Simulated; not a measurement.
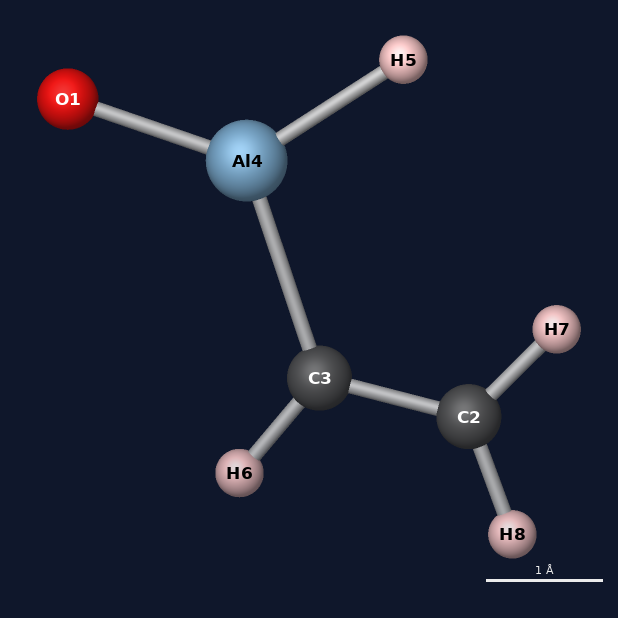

The view is orthographic, and the bar gives the scale. Charge −1, singlet. The geometry was computed by an optimisation with PBE0-D4/def2-TZVPD. No frequency run is at hand to confirm it as a minimum.

Give an XYZ file in the frame of the picture: x to the right, y up, z towards the viewer, origin at the mean of the atomic positions.

```xyz
8
C2H4AlO
O   -2.46   1.79   0.05
C    1.01  -0.95  -0.06
C   -0.28  -0.62  -0.13
Al  -0.91   1.26   0.12
H    0.45   2.13   0.41
H   -0.97  -1.44  -0.35
H    1.77  -0.20   0.15
H    1.39  -1.97  -0.19
```

Timing: the PBE0-D4/def2-TZVPD run behind this (8 atoms in its input) needed 29 s on 2 threads of Arm Neoverse V2. The host was shared with other jobs. The program was a development build.
